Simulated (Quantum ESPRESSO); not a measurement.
# GaP: band edges, effective masses and transport

Aim: where do the bands of GaP have their extrema, how heavy are electrons and holes, and what Seebeck coefficient follows?

Calculated with Quantum ESPRESSO 7.5; DFT PBEsol, scalar-relativistic, plane waves, GBRV ultrasoft pseudopotentials.

### 1. Set-up

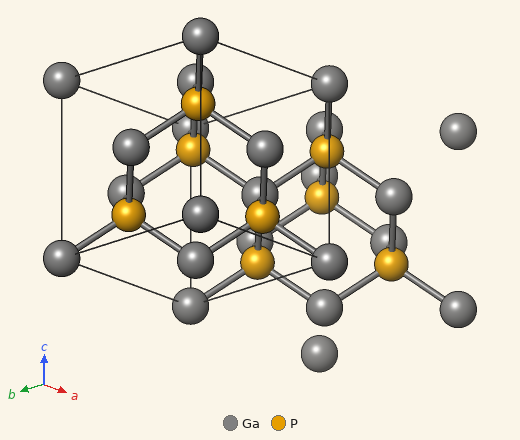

The cell as given, from a free direction (gallium grey, phosphorus orange). 2×1×1 cells are drawn. This picture shows the conventional cell, with its axes. Bonds to atoms that aren't drawn are left out. Some periodic images of atoms are drawn too.

### 2. A first look on a coarse mesh

A cheap first run: it tells metal from semiconductor and sets the mesh and the occupations of what follows.

probe.in

```
&CONTROL
  calculation = 'scf'
  prefix      = 'x'
  outdir      = './tmp'
  pseudo_dir  = './pseudo'
  tprnfor     = .true.
  tstress     = .true.
  verbosity   = 'high'
/
&SYSTEM
  ibrav       = 0
  nat         = 2
  ntyp        = 2
  ecutwfc     = 45.0
  ecutrho     = 270.0
  occupations = 'smearing'
  smearing    = 'gaussian'
  degauss     = 0.01
/
&ELECTRONS
  conv_thr         = 1.0d-07
  mixing_beta      = 0.7
  electron_maxstep = 100
/
ATOMIC_SPECIES
 Ga     69.7230  Ga.upf
 P      30.9738  P.upf
CELL_PARAMETERS angstrom
     0.000000000    2.725500000    2.725500000
     2.725500000    0.000000000    2.725500000
     2.725500000    2.725500000    0.000000000
ATOMIC_POSITIONS crystal
 Ga     0.000000000   0.000000000   0.000000000
 P      0.250000000   0.250000000   0.250000000
K_POINTS automatic
 6 6 6 0 0 0
```

Started as:

```sh
$ OMP_NUM_THREADS=1 mpirun -n 4 pw.x -nk 4 -in probe.in > probe.out
```

What it wrote:

```text
Program PWSCF v.7.5

     This program is part of the open-source Quantum ESPRESSO suite
     for quantum simulation of materials; please cite
         "P. Giannozzi et al., J. Phys.:Condens. Matter 21 395502 (2009);
         "P. Giannozzi et al., J. Phys.:Condens. Matter 29 465901 (2017);
         "P. Giannozzi et al., J. Chem. Phys. 152 154105 (2020);
     in publications or presentations arising from this work. More details at

     Message from routine setup:
     using ibrav=0 with symmetry is DISCOURAGED, use correct ibrav instead

     G-vector sticks info
     --------------------
     sticks:   dense  smooth     PW     G-vecs:    dense   smooth      PW
     Sum         979     661    199                20395    11113    1917

     Using Slab Decomposition

     bravais-lattice index     =            0
     lattice parameter (alat)  =       7.2838  a.u.
     unit-cell volume          =     273.2531 (a.u.)^3
     number of atoms/cell      =            2
     number of atomic types    =            2
     number of electrons       =        24.00
     number of Kohn-Sham states=           16
     kinetic-energy cutoff     =      45.0000  Ry
     charge density cutoff     =     270.0000  Ry
     scf convergence threshold =      1.0E-07
     mixing beta               =       0.7000
     number of iterations used =            8  plain     mixing
     Exchange-correlation= SLA  PW   PSX  PSC
                           (   1   4  10   8   0   0   0)

     celldm(1)=   7.283834  celldm(2)=   0.000000  celldm(3)=   0.000000
     celldm(4)=   0.000000  celldm(5)=   0.000000  celldm(6)=   0.000000

     crystal axes: (cart. coord. in units of alat)
               a(1) = (   0.000000   0.707107   0.707107 )
               a(2) = (   0.707107   0.000000   0.707107 )
               a(3) = (   0.707107   0.707107   0.000000 )

     reciprocal axes: (cart. coord. in units 2 pi/alat)
               b(1) = ( -0.707107  0.707107  0.707107 )
               b(2) = (  0.707107 -0.707107  0.707107 )
               b(3) = (  0.707107  0.707107 -0.707107 )

     PseudoPot. # 1 for Ga read from file:
     ./pseudo/Ga.upf
     Pseudo is Ultrasoft + core correction, Zval = 19.0
     Using radial grid of  871 points,  6 beta functions with:
                l(1) =   0
                l(2) =   0
                l(3) =   1
                l(4) =   1
                l(5) =   2
                l(6) =   2
     Q(r) pseudized with  8 coefficients,  rinner =    1.250   1.250   1.250
                                                       1.250   1.250

     PseudoPot. # 2 for P  read from file:
     ./pseudo/P.upf
     Pseudo is Ultrasoft + core correction, Zval =  5.0
     Using radial grid of  903 points,  6 beta functions with:
                l(1) =   0
                l(2) =   0
                l(3) =   1
                l(4) =   1
                l(5) =   2
                l(6) =   2
     Q(r) pseudized with  8 coefficients,  rinner =    1.300   1.300   1.300
                                                       1.300   1.300

     atomic species   valence    mass     pseudopotential
     Ga               19.00    69.72300     Ga( 1.00)
     P                 5.00    30.97380     P ( 1.00)

     24 Sym. Ops. (no inversion) found

                                    s                        frac. trans.

      isym =  1     identity

 cryst.   s( 1) = (     1          0          0      )
                  (     0          1          0      )
                  (     0          0          1      )

 cart.    s( 1) = (  1.0000000 -0.0000000  0.0000000 )
                  ( -0.0000000  1.0000000  0.0000000 )
                  ( -0.0000000  0.0000000  1.0000000 )

      isym =  2     180 deg rotation - cart. axis [0,0,1]

 cryst.   s( 2) = (     0          1         -1      )
                  (     1          0         -1      )
                  (     0          0         -1      )

 cart.    s( 2) = ( -1.0000000  0.0000000  0.0000000 )
                  (  0.0000000 -1.0000000  0.0000000 )
                  (  0.0000000 -0.0000000  1.0000000 )

      isym =  3     180 deg rotation - cart. axis [0,1,0]

 cryst.   s( 3) = (     0         -1          1      )
                  (     0         -1          0      )
                  (     1         -1          0      )

 cart.    s( 3) = ( -1.0000000 -0.0000000 -0.0000000 )
                  (  0.0000000  1.0000000 -0.0000000 )
                  (  0.0000000  0.0000000 -1.0000000 )

      isym =  4     180 deg rotation - cart. axis [1,0,0]

 cryst.   s( 4) = (    -1          0          0      )
                  (    -1          0          1      )
                  (    -1          1          0      )

 cart.    s( 4) = (  1.0000000  0.0000000 -0.0000000 )
                  ( -0.0000000 -1.0000000 -0.0000000 )
                  ( -0.0000000 -0.0000000 -1.0000000 )

      isym =  5     120 deg rotation - cart. axis [-1,-1,-1]

 cryst.   s( 5) = (     0          0          1      )
[...]
cart.    s( 5) = (  0.0000000  1.0000000 -0.0000000 )
[...]
isym =  6     120 deg rotation - cart. axis [-1,1,1]

 cryst.   s( 6) = (     1         -1          0      )
[...]
cart.    s( 6) = ( -0.0000000 -1.0000000 -0.0000000 )
[...]
isym =  7     120 deg rotation - cart. axis [1,1,-1]

 cryst.   s( 7) = (    -1          1          0      )
[...]
cart.    s( 7) = ( -0.0000000  1.0000000  0.0000000 )
[...]
isym =  8     120 deg rotation - cart. axis [1,-1,1]

 cryst.   s( 8) = (     0          0         -1      )
[...]
cart.    s( 8) = (  0.0000000 -1.0000000  0.0000000 )
[...]
isym =  9     120 deg rotation - cart. axis [1,1,1]

 cryst.   s( 9) = (     0          1          0      )
[...]
cart.    s( 9) = ( -0.0000000  0.0000000  1.0000000 )
[...]
isym = 10     120 deg rotation - cart. axis [-1,1,-1]

 cryst.   s(10) = (    -1          0          1      )
[...]
cart.    s(10) = (  0.0000000 -0.0000000  1.0000000 )
[...]
isym = 11     120 deg rotation - cart. axis [1,-1,-1]

 cryst.   s(11) = (     1          0         -1      )
[...]
cart.    s(11) = (  0.0000000  0.0000000 -1.0000000 )
[...]
isym = 12     120 deg rotation - cart. axis [-1,-1,1]

 cryst.   s(12) = (     0         -1          0      )
[...]
-86.2244 -86.2244 -86.2242  -6.8895  -6.8578  -6.8578  -6.7643  -6.7643
    -4.5249   5.2228   7.2632   7.2632   9.9718  12.0104  12.0104  12.5787

     occupation numbers
     1.0000   1.0000   1.0000   1.0000   1.0000   1.0000   1.0000   1.0000
     1.0000   1.0000   1.0000   1.0000   0.0000   0.0000   0.0000   0.0000

          k = 0.2357 0.2357-0.2357 (  1399 PWs)   bands (ev):

   -86.2243 -86.2243 -86.2242  -6.9309  -6.8450  -6.8450  -6.7607  -6.7607
    -3.5677   2.3865   6.7233   6.7233   9.4458  12.3796  12.3796  15.1104

     occupation numbers
     1.0000   1.0000   1.0000   1.0000   1.0000   1.0000   1.0000   1.0000
     1.0000   1.0000   1.0000   1.0000   0.0000   0.0000   0.0000   0.0000

          k =-0.3536-0.3536 0.3536 (  1404 PWs)   bands (ev):

   -86.2245 -86.2242 -86.2242  -6.9495  -6.8406  -6.8406  -6.7569  -6.7569
    -2.7909   0.9451   6.5109   6.5109   9.2175  12.2777  12.2777  15.7211

     occupation numbers
     1.0000   1.0000   1.0000   1.0000   1.0000   1.0000   1.0000   1.0000
     1.0000   1.0000   1.0000   1.0000   0.0000   0.0000   0.0000   0.0000

          k = 0.2357 0.0000-0.0000 (  1383 PWs)   bands (ev):

[...]
occupation numbers
[...]
k = 0.3536 0.1179-0.1179 (  1384 PWs)   bands (ev):

[...]
occupation numbers
[...]
k =-0.2357-0.4714 0.4714 (  1398 PWs)   bands (ev):

[...]
occupation numbers
[...]
k =-0.1179-0.3536 0.3536 (  1398 PWs)   bands (ev):

[...]
occupation numbers
[...]
k = 0.0000-0.2357 0.2357 (  1380 PWs)   bands (ev):

[...]
occupation numbers
[...]
k = 0.4714 0.0000-0.0000 (  1379 PWs)   bands (ev):

[...]
occupation numbers
[...]
k =-0.1179-0.5893 0.5893 (  1386 PWs)   bands (ev):

[...]
occupation numbers
[...]
k =-0.0000-0.4714 0.4714 (  1386 PWs)   bands (ev):

[...]
occupation numbers
[...]
k =-0.7071 0.0000 0.0000 (  1362 PWs)   bands (ev):

[...]
occupation numbers
[...]
k =-0.2357-0.4714 0.7071 (  1392 PWs)   bands (ev):

[...]
occupation numbers
[...]
k =-0.1179-0.3536 0.5893 (  1400 PWs)   bands (ev):

   -86.2243 -86.2243 -86.2241  -6.9604  -6.8309  -6.8126  -6.7756  -6.7566
    -2.1175   1.1947   3.8983   5.1303  11.4748  12.0850  13.9093  15.3566

     occupation numbers
     1.0000   1.0000   1.0000   1.0000   1.0000   1.0000   1.0000   1.0000
     1.0000   1.0000   1.0000   1.0000   0.0000   0.0000   0.0000   0.0000

          k =-0.7071 0.2357 0.0000 (  1396 PWs)   bands (ev):

   -86.2243 -86.2242 -86.2241  -6.9714  -6.8193  -6.8047  -6.7856  -6.7510
    -1.8072   0.9827   4.2180   4.3273  11.0025  11.2054  15.1009  15.1266

     occupation numbers
     1.0000   1.0000   1.0000   1.0000   1.0000   1.0000   1.0000   1.0000
     1.0000   1.0000   1.0000   1.0000   0.0000   0.0000   0.0000   0.0000

     the Fermi energy is     8.2291 ev

!    total energy              =    -430.52992439 Ry
     estimated scf accuracy    <       0.00000004 Ry
     smearing contrib. (-TS)   =      -0.00000000 Ry
     internal energy E=F+TS    =    -430.52992439 Ry

     The total energy is F=E-TS. E is the sum of the following terms:
     one-electron contribution =    -396.47404201 Ry
     hartree contribution      =     206.44299210 Ry
     xc contribution           =     -53.90108835 Ry
     ewald contribution        =    -186.59778612 Ry

     convergence has been achieved in  10 iterations

     Forces acting on atoms (cartesian axes, Ry/au):

     atom    1 type  1   force =     0.00000000   -0.00000000    0.00000000
     atom    2 type  2   force =     0.00000000   -0.00000000   -0.00000000
     The non-local contrib.  to forces
     atom    1 type  1   force =     0.00000000    0.00000000   -0.00000000
     atom    2 type  2   force =     0.00000000    0.00000000   -0.00000000
     The ionic contribution  to forces
     atom    1 type  1   force =     0.00000000    0.00000000    0.00000000
     atom    2 type  2   force =    -0.00000000   -0.00000000   -0.00000000
     The local contribution  to forces
     atom    1 type  1   force =     0.00000000    0.00000000    0.00000000
     atom    2 type  2   force =     0.00000000    0.00000000    0.00000000
     The core correction contribution to forces
     atom    1 type  1   force =    -0.00000000   -0.00000000    0.00000000
     atom    2 type  2   force =     0.00000000   -0.00000000    0.00000000
     The Hubbard contrib.    to forces
     atom    1 type  1   force =     0.00000000    0.00000000    0.00000000
     atom    2 type  2   force =     0.00000000    0.00000000    0.00000000
     The SCF correction term to forces
     atom    1 type  1   force =    -0.00000000    0.00000000    0.00000000
     atom    2 type  2   force =     0.00000000    0.00000000    0.00000000

     Total force =     0.000000     Total SCF correction =     0.000000

     Computing stress (Cartesian axis) and pressure

          total   stress  (Ry/bohr**3)                   (kbar)     P=      -14.18
  -0.00009639   0.00000000  -0.00000000          -14.18        0.00       -0.00
  -0.00000000  -0.00009639   0.00000000           -0.00      -14.18        0.00
   0.00000000   0.00000000  -0.00009639            0.00        0.00      -14.18

     kinetic stress (kbar)   9961.16      0.00      0.00
                                0.00   9961.16      0.00
                                0.00      0.00   9961.16

     local   stress (kbar) -12006.09     -0.00      0.00
                               -0.00 -12006.09      0.00
                                0.00      0.00 -12006.09

     nonloc. stress (kbar)   6398.13     -0.00     -0.00
                               -0.00   6398.13     -0.00
                               -0.00     -0.00   6398.13

     hartree stress (kbar)  37046.01      0.00      0.00
                                0.00  37046.01      0.00
                                0.00      0.00  37046.01

     exc-cor stress (kbar)  -2365.24      0.00     -0.00
                                0.00  -2365.24     -0.00
                               -0.00     -0.00  -2365.24

     corecor stress (kbar)  -5563.35     -0.00      0.00
                               -0.00  -5563.35     -0.00
                                0.00     -0.00  -5563.35

     ewald   stress (kbar) -33484.80      0.00      0.00
                                0.00 -33484.80      0.00
                                0.00      0.00 -33484.80

     hubbard stress (kbar)      0.00      0.00      0.00
                                0.00      0.00      0.00
                                0.00      0.00      0.00

     DFT-D   stress (kbar)      0.00      0.00      0.00
[...]
XDM     stress (kbar)      0.00      0.00      0.00
[...]
dft-nl  stress (kbar)      0.00      0.00      0.00
                                0.00      0.00      0.00
                                0.00      0.00      0.00

     TS-vdW  stress (kbar)      0.00      0.00      0.00
                                0.00      0.00      0.00
                                0.00      0.00      0.00

     MDB     stress (kbar)      0.00      0.00      0.00
                                0.00      0.00      0.00
                                0.00      0.00      0.00

     3D-RISM stress (kbar)      0.00      0.00      0.00
                                0.00      0.00      0.00
                                0.00      0.00      0.00

     Writing all to output data dir ./tmp/x.save/ :
     XML data file, charge density, pseudopotentials, collected wavefunctions

   JOB DONE.
```

The job ended after 3.2 s (4 MPI ranks of Arm Neoverse V1, shared host; peak memory 0.08 GiB).

This step gave:

- free energy: -5857.6580 eV
- energy per atom: -2928.8290 eV
- volume per atom: 20.25 Å³
- pressure: -1.418 GPa
- gap on the ground-state mesh: 1.514 eV

The cell starts stretched (-1.4 GPa), and the mesh shows a gap of 1.51 eV.

(Part 1 of 6 ends here.)

[Launcher and loader lines and one remark on files are left out of these logs.]

[Logs are printed without paths, hosts, clocks, repeated set-up lines and the standing remarks that a program may print on its own settings, such as how far it seeks lower states.]

[Hosts, paths, dates, database ids (printed as entryN), source tags and the programs' standing remarks are cut or masked in the printed files.]
